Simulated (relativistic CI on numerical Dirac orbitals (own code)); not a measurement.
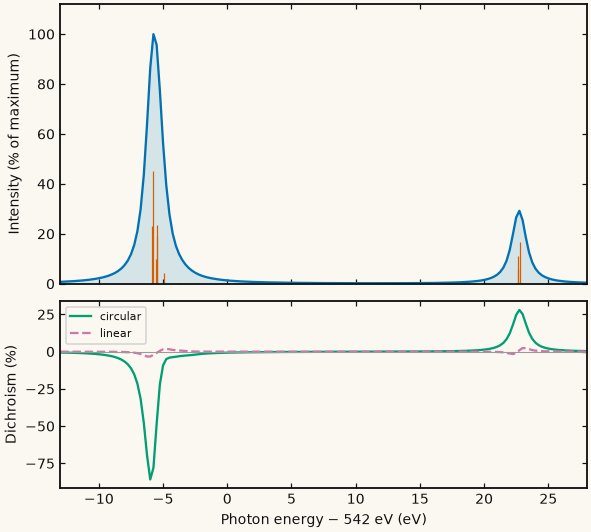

M₂,₃ X-ray absorption of Pd III (Pd²⁺), [Kr] 4d⁸, in a field of Oh symmetry with 10Dq = 16,550 cm⁻¹. Sticks are the strongest transitions, on a scale of their own. Multiplet model: relativistic Dirac–Coulomb–Breit theory, one configuration a step, Slater integrals scaled by 0.8, 80 K, Voigt broadening (Lorentzian 1.2 eV, Gaussian 0.4 eV full widths), computed with a radial Dirac CI code. Dichroism is for the ground state at zero temperature, magnetised by an exchange field of 10 meV on Sz (linear: z less the mean of x and y).

Q: Describe the spectrum.

A: The main maxima lie at 536.3 eV (100) and 564.7 eV (29), heights in % of the largest; the centroid is at 542.4 eV. The lower edge holds 0.79 of the intensity (branching ratio, edges parted at 552 eV), and the core spin-orbit splitting of the orbitals is 28.3 eV. The ground state has S = 1.00. The circular dichroism (Δm = −1 less Δm = +1) is largest at 536.0 eV, −86 % of the isotropic maximum; its integrals over the lower and upper edge are −0.168 and 0.068 of the sum over the three polarisations. The magnetised ground state has ⟨Lz⟩ = −0.34 and ⟨Sz⟩ = −0.99.

Note: free-ion energies, so absolute edge positions are off by a few eV from solids.
